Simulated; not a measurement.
# Single-point calculation, with input and output: Ga4AsP3

Ga4AsP3 (8 atoms in the cell), computed with DFT r2SCAN, scalar-relativistic, plane waves, PAW, no spin polarisation.

The structure was made by a generator, so it may or may not be a known phase. Figures and captions count atoms from 1; the log counts them from 0 in places.

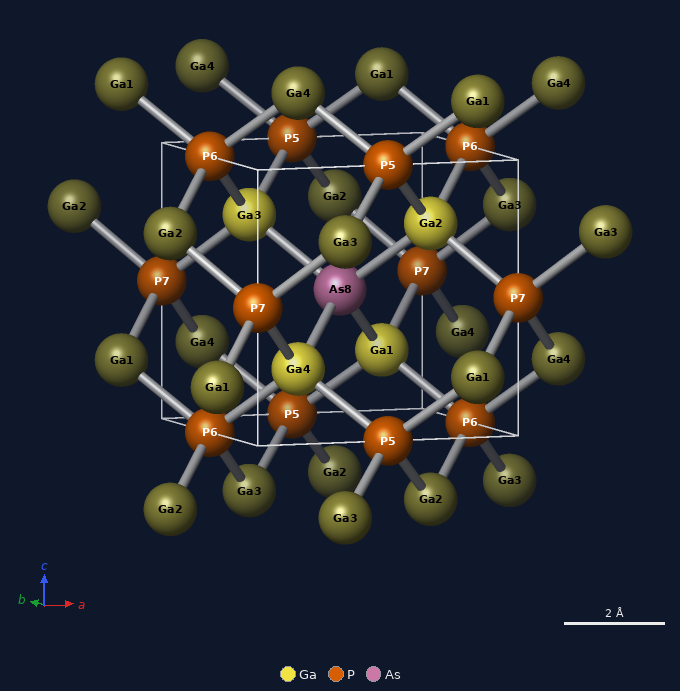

Fig. 1: The structure as given in the input (ball-and-stick view of the cell of the calculation, seen slightly off an axis; neighbours outside the cell are drawn fainter; atoms are numbered from 1 in the order of the input). An atom can appear more than once, as a periodic image. Near neighbours in the periodic cell (some may lie outside the picture): Ga has 1 As at 2.45 Å and 3 P at 2.40 Å; P has 4 Ga at 2.40 Å; As has 4 Ga at 2.45 Å.

Input:
```yaml
crystal:
  lattice:
    - [5.5637786, 0.0, 0.0]
    - [0.0, 5.5637786, 0.0]
    - [0.0, 0.0, 5.5637786]
  atoms:
    - { symbol: Ga, position: [0.754503, 0.754503, 0.245497] }
    - { symbol: Ga, position: [0.754503, 0.245497, 0.754503] }
    - { symbol: Ga, position: [0.245497, 0.754503, 0.754503] }
    - { symbol: Ga, position: [0.245497, 0.245497, 0.245497] }
    - { symbol: P, position: [0.5, 0.0, 0.0] }
    - { symbol: P, position: [0.0, 0.5, 0.0] }
    - { symbol: P, position: [0.0, 0.0, 0.5] }
    - { symbol: As, position: [0.5, 0.5, 0.5] }
basis:
  ecutwfc: 500
kpoints:
  mp_grid: { grid: [6, 6, 6] }
  band_path: { path: [VBM, CBM], npoints: 2 }
hamiltonian:
  xc: r2scan
scf:
  occupations: { method: gaussian, width: 0.02 }
output:
  forces: false
  stress: false
  eigenvalues: true
checkpoint:
  read: start.run
  write: ck
  compress: false
  write_wavefunctions: false
  write_every: 100000
```

Machine: 4 threads of Arm Neoverse V1, 24 GiB of memory available, shared host.

Run as:
```bash
dft run input.yaml --threads 4 --pin off --max-ram 8192MiB --backend cpu --events-out ev --progress --plain --runs-dir out
```

Output:
```
Engine: dft, aarch64-unknown-linux-gnu
Pseudopotentials: kind: paw
Pseudopotential: Ga, paw, valence charge 13, recommended cutoff 500 eV (meta_gga), Ga.paw
Pseudopotential: P, paw, valence charge 5, recommended cutoff 500 eV (meta_gga), P.paw
Pseudopotential: As, paw, valence charge 15, recommended cutoff 500 eV (meta_gga), As.paw
Functional definition: r2SCAN
  parameter k0 = 0.174
  parameter k1 = 0.065
  parameter a1 = 4.9479
  exchange = r2scan_x(k0 = k0, k1 = k1, a1 = a1)
  correlation = r2scan_c
Crystal: 8 atoms, lattice volume = 172.230 Å³
Basis set: ecut = 500 eV, 4385 PW (Γ), exchange–correlation on 180×180×180 points (64 copies of the dense FFT grid, shifted against one another)
Bands: 50, of which v1, the nominal top of the filled ones, is band 41 counted from 1 (40 counted from 0)
Symmetry: 24 space group operations
Space group: P-43m (ITA 215), of the structure as read, at distance tolerance 5.6e-5 Å
k-points: 20 of 216 (time reversal used)
Non-local potential: Ga, projectors of the file, l = 0: 2, l = 1: 2, l = 2: 3, l = 3: 1
Non-local potential: P, projectors of the file, l = 0: 2, l = 1: 2, l = 2: 2
Non-local potential: As, projectors of the file, l = 0: 2, l = 1: 2, l = 2: 3, l = 3: 1
PAW form: soft (Blöchl's): semilocal exchange-correlation on the pseudo side does not see the compensation charge
PAW frozen core: Ga, regenerated for the run's functional (the file was generated under x = pbe(κ = 0.804, μ = 0.2195149727645171), c = pbe(β = 0.06672455060314922))
PAW frozen core: P, regenerated for the run's functional (the file was generated under x = pbe(κ = 0.804, μ = 0.2195149727645171), c = pbe(β = 0.06672455060314922))
PAW frozen core: As, regenerated for the run's functional (the file was generated under x = pbe(κ = 0.804, μ = 0.2195149727645171), c = pbe(β = 0.06672455060314922))
PAW one-centre angular grid: Ga, 590 points (default); XC on 160 Gauss nodes
PAW one-centre angular grid: P, 302 points (default); XC on 160 Gauss nodes
PAW one-centre angular grid: As, 590 points (default); XC on 160 Gauss nodes
Initial density: read from a saved state, or passed on in memory by an earlier SCF of this step, an earlier step, the calling program or the single point that the run made first
Stability of the state it starts from, as read at its close in the unpolarized treatment: not read negative (Ritz values of 1 − χ₀K, real part plus size of imaginary part, from 0.99 to 1.0, by its mixing steps under the symmetry group of the SCF that read it)
Initial wavefunctions: pseudopotential atomic-orbital guess
Functional: x = r2scan, c = r2scan; τ floored in thin density (d = 2e-4 eV/Å³)
iter 1 solved again at ethr=6.75e-7 eV; its pass at ethr=3.10e-3 eV (dr2=5.54e-4 eV) is discarded
SCF iter   1: F=—  HF=-22307.117053 eV  |F-HF|=—  |Δ(HF+E_count)|=         —  Δρ=3.02e-6  dr2=1.04e-8  dr2_τ=2.98e-10  ethr=6.75e-7  ⟨swp⟩=3.1  Hψ=6500  notcnv=0
eigensolver tolerance schedule: the retry pair's looser diagonalisation over-reported the residual by 53483.08 of it (diagonalisation noise at an unbounded share of the residual, at the tolerance the schedule requests for it); recorded, not acted on — ethr = c·dr2/N_el stays at c = 1.0e-1
preconditioner: auto → Resta (q_TF=auto, 2.411 Å⁻¹)  ε∞=3.7  [insulator: Δε(μ)=1.566 eV  Ē_g=14.636 eV  σ=0.020 eV  W_gap=1.00  n_scr=32 (ndim 8)  ℏωp=24.0 eV  f_vac=0.025  D(μ)=0.00/eV (n_scr^D=0)  ε∞_Penn≈3.7]
SCF iter   2: F=—  HF=-22307.117034 eV  |F-HF|=—  |Δ(HF+E_count)|=   1.89e-5  Δρ=2.82e-6  dr2=8.31e-9  dr2_τ=4.89e-10  ethr=1.26e-11  ⟨swp⟩=7.7  Hψ=4304  notcnv=0
SCF iter   3: F=-22307.117034 eV  HF=-22307.117034 eV  |F-HF|=1.26e-9  |Δ(HF+E_count)|=   4.81e-9  Δρ=1.52e-6  dr2=3.03e-9  dr2_τ=1.33e-10  ethr=1.01e-11  ⟨swp⟩=1.0  Hψ=2480  notcnv=0
SCF 1 converged in 3 iterations: F = -22307.117034 eV  dr2 = 3.03e-9
  greatest PAW one-centre occupation: 0.999 electrons in one spin orbital (limit 2), on the As atom at site 7 (counted from 0), in its partial waves of l = 2
NSCF: frozen V_eff on 20 k-points
NSCF: frozen V_eff on 20 k-points
NSCF: frozen V_eff on 20 k-points
NSCF: frozen V_eff on 10 k-points
NSCF: frozen V_eff on 6 k-points
NSCF: frozen V_eff on 3 k-points
NSCF: frozen V_eff on 3 k-points
NSCF: frozen V_eff on 3 k-points
NSCF: frozen V_eff on 3 k-points
NSCF: frozen V_eff on 3 k-points
SCF converged after 3 iterations
Free energy (F): -22307.117034 eV
Harris-Foulkes:  -22307.117034 eV  (|F-HF|=1.26e-9)
Internal energy: -22307.117034 eV  (E = F + TS)
E sigma→0 (E₀):  -22307.117034 eV
Fermi energy:    7.553612 eV
--- Per-component energies (eV) ---
  E_band       = -566.250360
  E_kinetic    = 770.703219
  E_local      = -10938.048692  (includes V_loc(G=0)·N_el)
  E_nonlocal   = 1138.473195
  E_hartree    = 5229.497316
  E_xc         = -497.302675
  E_vxc        = -515.253242  (∫ρ·V_xc dr)
  E_paw        = -11592.418056  (= ΣΔE_a)
  E_vpaw       = -1506.569801  (= ΣTr[D̂ρ^β])
  E_aug_tail   = -0.000158  (compensation charges beyond the density's cutoff)
  E_vtau       = 25.454953  (kinetic-family band-sum trace: ∫τ·v_τ [+ j·A + Jᵃ·Aᵃ] dr)
  E_ewald      = -6413.678970
  E_core_change = -4.342214  (= ΣΔE_core)
  E_smearing   = -0.000000  (= −TS)
  E_closure    = -0.000000  (closes the sum)
  Σ components = -22307.117034   (vs F -22307.117034, Δ=0.00e0)
--- Band table (eV; the first three rows and the last of 20) ---
  k-point 0: bands = ["-28.7092", "-28.7092", "-28.7092", "-28.6975", "-28.6975", "-8.3695", "-8.3597", "-8.3597", "-8.2481", "-8.2481", "-8.2481", "-8.1925", "-8.1925", "-8.1925", "-8.1870", "-8.1870", "-8.1870", "-8.1817", "-8.1817", "-8.1817", "-8.1523", "-8.1523", "-8.1338", "-8.1338", "-8.1338", "-6.0636", "-3.3946", "-3.1634", "-3.1634", "-0.0502", "-0.0502", "-0.0502", "4.0185", "4.0185", "4.0185", "4.1258", "4.1258", "4.1258", "6.7704", "6.7704", "6.7704", "8.3365", "8.5585", "8.8225", "8.8225", "8.8225", "8.8296", "8.8296", "10.9202", "10.9202"]
  k-point 1: bands = ["-28.7092", "-28.7092", "-28.7092", "-28.6975", "-28.6975", "-8.3648", "-8.3564", "-8.3545", "-8.2585", "-8.2444", "-8.2444", "-8.1979", "-8.1955", "-8.1955", "-8.1917", "-8.1898", "-8.1898", "-8.1796", "-8.1776", "-8.1776", "-8.1537", "-8.1511", "-8.1358", "-8.1358", "-8.1350", "-5.9453", "-3.6460", "-3.2679", "-3.1460", "-0.0047", "-0.0047", "0.4606", "3.8232", "3.8232", "3.8398", "3.9108", "4.1971", "4.1971", "5.8430", "6.4519", "6.4519", "8.5706", "8.9915", "9.2806", "9.3278", "9.3484", "9.3484", "9.4121", "10.6283", "11.3810"]
  k-point 2: bands = ["-28.7092", "-28.7092", "-28.7092", "-28.6975", "-28.6975", "-8.3546", "-8.3492", "-8.3389", "-8.2839", "-8.2342", "-8.2342", "-8.2098", "-8.2052", "-8.2052", "-8.2017", "-8.1927", "-8.1927", "-8.1737", "-8.1699", "-8.1699", "-8.1583", "-8.1479", "-8.1410", "-8.1410", "-8.1383", "-5.6002", "-4.3493", "-3.2514", "-3.1106", "0.0951", "0.0951", "1.5865", "3.4059", "3.4059", "3.5309", "3.5443", "4.4225", "4.5295", "4.5295", "5.7873", "5.7873", "8.7551", "9.6948", "9.8994", "10.4690", "10.5785", "10.6233", "10.6233", "10.7084", "12.4702"]
  k-point 19: bands = ["-28.7093", "-28.7093", "-28.7093", "-28.6975", "-28.6975", "-8.3334", "-8.3265", "-8.3265", "-8.3265", "-8.2275", "-8.2275", "-8.2275", "-8.2270", "-8.2270", "-8.2210", "-8.2210", "-8.2210", "-8.1487", "-8.1487", "-8.1487", "-8.1459", "-8.1459", "-8.1459", "-8.1438", "-8.1438", "-4.2855", "-4.0234", "-4.0234", "-4.0234", "-0.0736", "0.1712", "0.1712", "0.1712", "5.4115", "5.4115", "5.5393", "5.5393", "5.5393", "5.8703", "5.8703", "5.8703", "8.4922", "8.5157", "8.5157", "8.5157", "11.6309", "11.6309", "11.6309", "11.7818", "11.7818"]
```

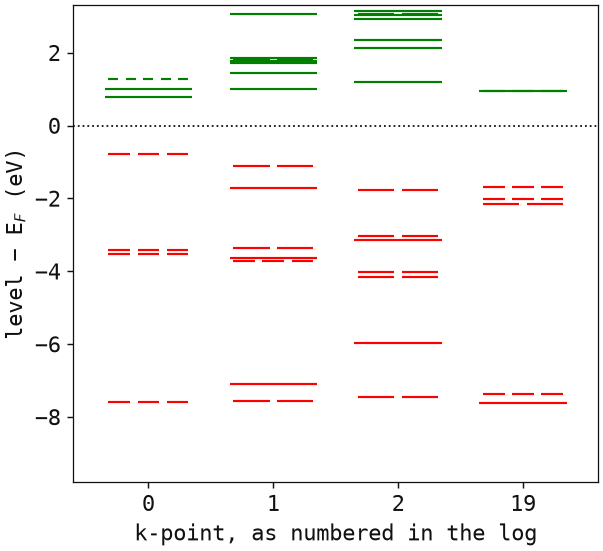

Fig. 2: Kohn–Sham levels near the Fermi level (dotted) at the few k-points that the log prints; levels within 0.02 eV of each other stand side by side. Among these points the highest filled and lowest empty levels are 1.57 eV apart, which is the gap on the mesh.

Summary:

| quantity | value |
| --- | --- |
| outcome | converged |
| space group (tolerance 0.01 Å) | P-43m (215) |
| electrons treated | 82 |
| free energy | −22307.1170 eV |
| Fermi energy | 7.554 eV |
| gap on the k-point mesh | 1.57 eV |
| gap on the band path | 1.57 eV |
| wall time | 26 s (CPU time 1.7 min) |
| peak memory | 0.88 GiB |
